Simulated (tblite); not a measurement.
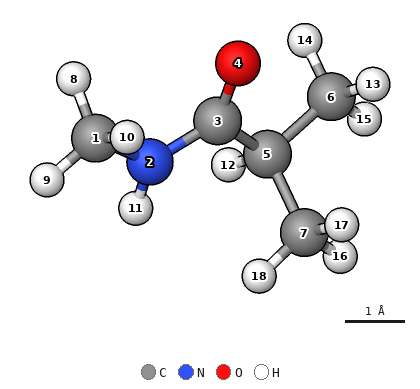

*The structure as given in the input (ball-and-stick view, seen at a tilt; atoms are numbered from 1 in the order of the input).*

Bond lengths as drawn: C–C 1.52 to 1.54 Å, C–H 1.09 to 1.10 Å, C–N 1.37 to 1.45 Å, C–O 1.23 Å and H–N 1.01 Å.

**Geometry relaxation of C₅H₁₁NO (charge +1)**

C₅H₁₁NO, charge +1, multiplicity 2, SMILES CNC(=[O+])C(C)C, computed with GFN2-xTB geometry optimisation, gas phase (tblite 0.8.0).

It belongs to a series of runs on one base structure; here: electron removed.

What the program printed
```
step      E/eV     max force
  0    -620.71642    2.455
  1    -620.79800    2.363
  2    -620.85374    0.517
  3    -620.87153    0.388
  4    -620.87788    0.266
  5    -620.88227    0.159
  6    -620.88471    0.167
  7    -620.88712    0.149
  8    -620.88858    0.119
  9    -620.89031    0.109
 10    -620.89222    0.164
 11    -620.89433    0.195
 12    -620.89667    0.171
 13    -620.89967    0.164
 14    -620.90314    0.155
 15    -620.90628    0.163
 16    -620.90895    0.114
 17    -620.91142    0.131
 18    -620.91416    0.164
 19    -620.91680    0.138
 20    -620.91864    0.100
 21    -620.91994    0.081
 22    -620.92149    0.108
 23    -620.92398    0.157
 24    -620.92689    0.146
 25    -620.92909    0.120
 26    -620.93067    0.094
 27    -620.93219    0.092
 28    -620.93394    0.159
 29    -620.93608    0.151
 30    -620.93818    0.150
 31    -620.94017    0.141
 32    -620.94208    0.157
 33    -620.94420    0.151
 34    -620.94664    0.131
 35    -620.94926    0.138
 36    -620.95199    0.159
 37    -620.95486    0.125
 38    -620.95713    0.175
 39    -620.95920    0.150
 40    -620.96146    0.171
 41    -620.96415    0.125
 42    -620.96623    0.125
 43    -620.96773    0.095
 44    -620.96833    0.086
 45    -620.96916    0.070
 46    -620.96981    0.054
 47    -620.97033    0.050
 48    -620.97072    0.050
 49    -620.97121    0.047
 50    -620.97181    0.057
 51    -620.97238    0.058
 52    -620.97274    0.045
 53    -620.97294    0.033
 54    -620.97310    0.025
 55    -620.97325    0.029
 56    -620.97338    0.030
 57    -620.97349    0.027
 58    -620.97361    0.026
 59    -620.97376    0.032
 60    -620.97395    0.038
 61    -620.97414    0.034
 62    -620.97430    0.026
 63    -620.97446    0.031
 64    -620.97462    0.032
 65    -620.97477    0.030
 66    -620.97489    0.029
 67    -620.97500    0.037
 68    -620.97510    0.033
 69    -620.97521    0.033
 70    -620.97530    0.021
 71    -620.97536    0.027
 72    -620.97540    0.032
 73    -620.97545    0.029
 74    -620.97550    0.017
 75    -620.97556    0.016
 76    -620.97561    0.017
 77    -620.97566    0.024
 78    -620.97572    0.028
 79    -620.97577    0.020
 80    -620.97580    0.011
 81    -620.97582    0.009
```

Trajectory as extended XYZ (Å, eV, eV/Å), 6 of the 82 frames kept, from step=0 to step=81
```
18
Properties=species:S:1:pos:R:3:forces:R:3 step=0 energy=-620.71642
C     2.7998    0.4968   -0.1975   -0.5170  -0.4040   0.0640
N     1.5170   -0.1755   -0.1871   -0.5440   0.4900   0.2890
C     0.3965    0.4431    0.2959    1.2580   1.7870   0.2350
O     0.3886    1.6055    0.7075   -0.0720  -2.3130  -0.8210
C    -0.8645   -0.4275    0.2394   -1.4550  -0.1540  -0.1630
C    -1.9952    0.1710    1.0684    0.5410   0.2670   0.3830
C    -1.3111   -0.5994   -1.2208    0.6280   0.0020  -0.0160
H     3.0900    0.7478    0.8325    0.0690   0.1000  -0.2180
H     3.5402   -0.1616   -0.6500   -0.0310   0.0860   0.0750
H     2.6975    1.4200   -0.7739    0.1410   0.1130   0.1330
H     1.4681   -1.1391   -0.5010   -0.0050   0.1340   0.0810
H    -0.6123   -1.4115    0.6505    0.2090   0.0180   0.0710
H    -2.3048    1.1519    0.6982    0.0160  -0.1600  -0.0550
H    -1.6668    0.3073    2.1073   -0.1540  -0.0530  -0.1980
H    -2.8695   -0.4766    1.0728    0.0340  -0.0810  -0.0520
H    -2.2170   -1.2188   -1.2617    0.2030   0.2400   0.0740
H    -1.5275    0.3679   -1.6811   -0.1220  -0.1500   0.0660
H    -0.5378   -1.0951   -1.8177   -0.1990   0.0780   0.0520
18
Properties=species:S:1:pos:R:3:forces:R:3 step=16 energy=-620.90895
C     2.7835    0.4790   -0.1921   -0.0350   0.0180   0.0230
N     1.4781   -0.1564   -0.2292   -0.0020  -0.0190   0.0220
C     0.4076    0.4740    0.2296   -0.0160  -0.1040  -0.0440
O     0.2840    1.6111    0.5634    0.0450  -0.0090  -0.0770
C    -0.9266   -0.4767    0.2560    0.0840   0.0670  -0.0010
C    -1.9938    0.1626    1.0991    0.0650   0.0170  -0.0280
C    -1.2695   -0.5760   -1.2134    0.0380   0.0500   0.0340
H     3.1050    0.6998    0.8279   -0.0120  -0.0220   0.0310
H     3.5136   -0.1868   -0.6465   -0.0510   0.0040  -0.0030
H     2.7378    1.4226   -0.7378   -0.0030   0.0360   0.0140
H     1.4610   -1.1396   -0.4656   -0.0900   0.0260   0.0530
H    -0.5854   -1.4205    0.6961   -0.0300   0.0210  -0.0820
H    -2.3107    1.1148    0.6782   -0.0490  -0.0290   0.0270
H    -1.6594    0.3213    2.1238   -0.0270  -0.0230  -0.0130
H    -2.8635   -0.5010    1.1503    0.1000   0.0140   0.0080
H    -2.1744   -1.1873   -1.3091    0.0730   0.0090   0.0110
H    -1.5102    0.3991   -1.6369   -0.0530   0.0030   0.0130
H    -0.4858   -1.0338   -1.8122   -0.0370  -0.0570   0.0120
18
Properties=species:S:1:pos:R:3:forces:R:3 step=32 energy=-620.94208
C     2.7581    0.4499   -0.1444    0.0000   0.0000  -0.0030
N     1.4620   -0.1707   -0.2224   -0.0470  -0.0770   0.0410
C     0.3744    0.5169    0.1240    0.0520  -0.0070   0.0070
O     0.2656    1.6935    0.2808   -0.0440  -0.0590  -0.0120
C    -0.9029   -0.4441    0.2315    0.0230   0.0450   0.0170
C    -1.9518    0.1512    1.1242   -0.0120   0.0280   0.0040
C    -1.2744   -0.5389   -1.2344   -0.0230  -0.0150  -0.0240
H     3.1007    0.5622    0.8877    0.0330   0.0590   0.0110
H     3.4748   -0.1761   -0.6686    0.0490  -0.0190  -0.0580
H     2.6841    1.4351   -0.6048    0.1010   0.1000   0.0670
H     1.4303   -1.1791   -0.3044    0.0160   0.0150   0.0170
H    -0.5446   -1.3931    0.6402   -0.0410  -0.0310  -0.0470
H    -2.3622    1.0693    0.7128    0.0060   0.0270   0.0040
H    -1.5774    0.3452    2.1295    0.0210   0.0120  -0.0270
H    -2.7569   -0.5784    1.2425   -0.0210   0.0000   0.0080
H    -2.1407   -1.1967   -1.3148   -0.0850  -0.0830  -0.0100
H    -1.5646    0.4229   -1.6510   -0.0460   0.0590   0.0410
H    -0.4834   -0.9630   -1.8464    0.0180  -0.0540  -0.0360
18
Properties=species:S:1:pos:R:3:forces:R:3 step=49 energy=-620.97121
C     2.7946    0.4619   -0.0634    0.0010  -0.0140   0.0230
N     1.4999   -0.1809   -0.1326   -0.0210  -0.0040  -0.0360
C     0.3785    0.5075    0.0329    0.0240  -0.0150  -0.0160
O     0.2138    1.6888    0.0397    0.0270  -0.0210  -0.0030
C    -0.9177   -0.4494    0.1625    0.0220   0.0040   0.0290
C    -1.8995    0.1615    1.1207   -0.0060   0.0120  -0.0050
C    -1.3750   -0.5436   -1.2754   -0.0070   0.0060   0.0020
H     3.2059    0.4383    0.9487   -0.0070   0.0260   0.0110
H     3.4795   -0.0829   -0.7148   -0.0250   0.0150  -0.0100
H     2.7048    1.4979   -0.3893   -0.0150  -0.0170   0.0240
H     1.5007   -1.1932   -0.1112   -0.0130   0.0260   0.0000
H    -0.5615   -1.4119    0.5380    0.0430  -0.0170   0.0060
H    -2.3489    1.0668    0.7207    0.0090   0.0080   0.0000
H    -1.4479    0.3866    2.0877    0.0010  -0.0120  -0.0300
H    -2.6850   -0.5722    1.3225   -0.0160   0.0190   0.0020
H    -2.2060   -1.2539   -1.3110   -0.0210  -0.0320  -0.0020
H    -1.7432    0.4072   -1.6540   -0.0080   0.0340   0.0220
H    -0.6017   -0.9222   -1.9401    0.0110  -0.0180  -0.0180
18
Properties=species:S:1:pos:R:3:forces:R:3 step=65 energy=-620.97477
C     2.7902    0.4670   -0.0388   -0.0040   0.0080   0.0050
N     1.5083   -0.1920   -0.1442   -0.0180  -0.0040  -0.0030
C     0.3821    0.4937    0.0007   -0.0290   0.0050  -0.0070
O     0.2175    1.6750   -0.0174    0.0170  -0.0080  -0.0040
C    -0.9104   -0.4593    0.1527   -0.0170  -0.0020  -0.0010
C    -1.8760    0.1722    1.1150   -0.0040  -0.0030   0.0080
C    -1.3996   -0.5542   -1.2755    0.0010  -0.0030  -0.0060
H     3.1933    0.4103    0.9746    0.0200   0.0030   0.0200
H     3.4883   -0.0320   -0.7115    0.0060  -0.0190  -0.0050
H     2.6788    1.5131   -0.3196    0.0030   0.0210   0.0020
H     1.5163   -1.2035   -0.1042   -0.0070   0.0070  -0.0150
H    -0.5523   -1.4207    0.5313    0.0060   0.0030  -0.0150
H    -2.3022    1.0902    0.7176    0.0140  -0.0060   0.0050
H    -1.4149    0.3829    2.0796   -0.0010  -0.0020   0.0090
H    -2.6815   -0.5396    1.3157   -0.0030   0.0110   0.0040
H    -2.2203   -1.2783   -1.3000    0.0030   0.0010   0.0150
H    -1.7869    0.3991   -1.6299   -0.0020  -0.0090  -0.0090
H    -0.6393   -0.9174   -1.9644    0.0130  -0.0020  -0.0020
18
Properties=species:S:1:pos:R:3:forces:R:3 step=81 energy=-620.97582
C     2.7859    0.4691   -0.0296   -0.0030   0.0000  -0.0020
N     1.5048   -0.1866   -0.1571   -0.0070  -0.0020  -0.0060
C     0.3763    0.4973   -0.0105   -0.0030   0.0070  -0.0030
O     0.2134    1.6785   -0.0281    0.0050   0.0010   0.0030
C    -0.9104   -0.4590    0.1508    0.0020  -0.0010  -0.0030
C    -1.8674    0.1775    1.1191    0.0050  -0.0040  -0.0030
C    -1.4029   -0.5642   -1.2760   -0.0020   0.0000  -0.0020
H     3.1795    0.4025    0.9880    0.0010   0.0010  -0.0030
H     3.4903   -0.0274   -0.6985    0.0040   0.0000   0.0040
H     2.6788    1.5187   -0.3012    0.0080   0.0020   0.0030
H     1.5104   -1.1987   -0.1384   -0.0010   0.0000   0.0050
H    -0.5489   -1.4196    0.5278   -0.0020   0.0000   0.0060
H    -2.2705    1.1107    0.7331    0.0030  -0.0070   0.0020
H    -1.4036    0.3642    2.0876   -0.0080  -0.0020   0.0000
H    -2.6902   -0.5177    1.3071    0.0040   0.0040  -0.0010
H    -2.2171   -1.2957   -1.2919   -0.0020   0.0020   0.0030
H    -1.7968    0.3834   -1.6372   -0.0050  -0.0020  -0.0010
H    -0.6403   -0.9268   -1.9633    0.0000   0.0000  -0.0010
```

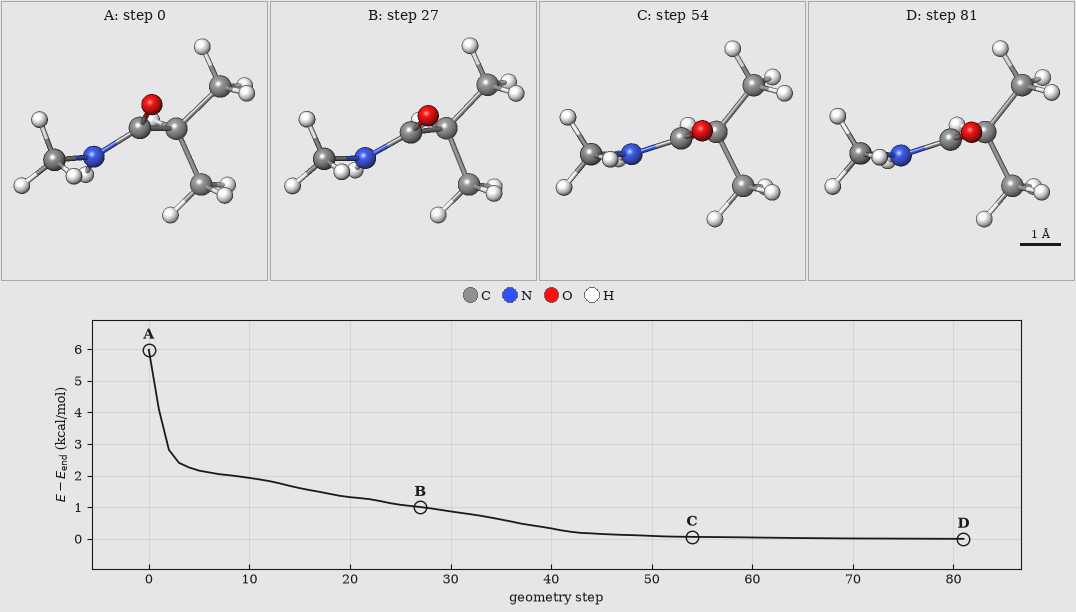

*Frames of the relaxation (ball-and-stick view, seen at an oblique angle) above the curves, on which the letters mark them (steps are counted from 0).*

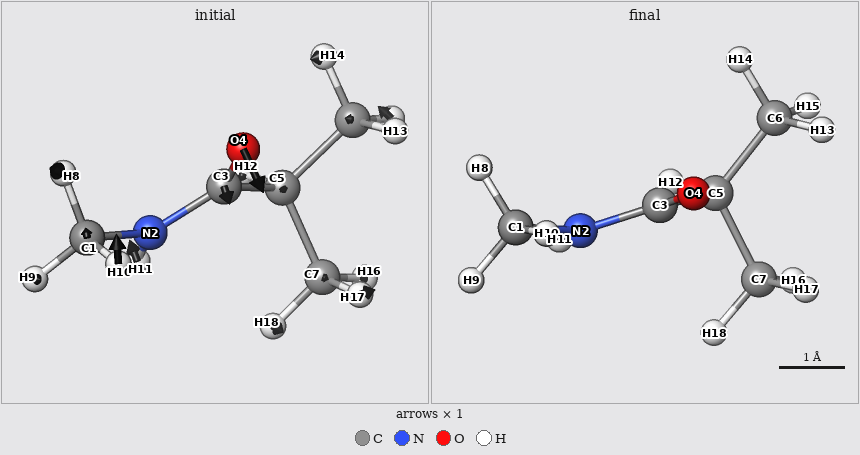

*Before (left) and after (right) the relaxation, at one scale (ball-and-stick view, seen at an oblique angle). The black arrows give the displacements, at true length.*

After 81 geometry steps the energy has fallen by 5.98 kcal/mol. Largest force component: 2.3 eV/Å at the start, 0.008 eV/Å at the end. The largest move after the best rigid fit is that of O4, 0.77 Å. Largest moves by element: O 0.77 Å, H 0.48 Å, C 0.31 Å, N 0.03 Å. Among the contacts that change: C3–C5 1.533 → 1.611 Å, C3–O4 1.233 → 1.193 Å, N2–C3 1.368 → 1.328 Å, C5–C7 1.537 → 1.513 Å. Among the angles that change: C3–C5–C7 109.7° → 101.9°, N2–C3–O4 123.3° → 128.7°, C6–C5–C7 110.2° → 115.5°. (Atoms are counted from 1 in the order of the input.)

The run was set up as follows.

Input
```
{"job": {"kind": "relax", "xc": "GFN2-xTB", "basis": "xTB"}, "charge": 1, "multiplicity": 2}
C      2.799800     0.496800    -0.197500
N      1.517000    -0.175500    -0.187100
C      0.396500     0.443100     0.295900
O      0.388600     1.605500     0.707500
C     -0.864500    -0.427500     0.239400
C     -1.995200     0.171000     1.068400
C     -1.311100    -0.599400    -1.220800
H      3.090000     0.747800     0.832500
H      3.540200    -0.161600    -0.650000
H      2.697500     1.420000    -0.773900
H      1.468100    -1.139100    -0.501000
H     -0.612300    -1.411500     0.650500
H     -2.304800     1.151900     0.698200
H     -1.666800     0.307300     2.107300
H     -2.869500    -0.476600     1.072800
H     -2.217000    -1.218800    -1.261700
H     -1.527500     0.367900    -1.681100
H     -0.537800    -1.095100    -1.817700
```

The first line tells a small driver script what to run in tblite; the rest is the geometry in Å.

Launch command:
```bash
OMP_NUM_THREADS=1 python <driver script> task.json out
```

Results in brief

| quantity | value |
| --- | --- |
| outcome | converged |
| total energy | −620.9758 eV |
| hardware | 1 CPU thread, shared host |
| peak memory | 0.18 GiB |

The GFN2-xTB geometry optimisation behind this (18 atoms in its input) needed 0.48 s on one thread of Arm Neoverse V1. The machine was shared, so the time is rough.
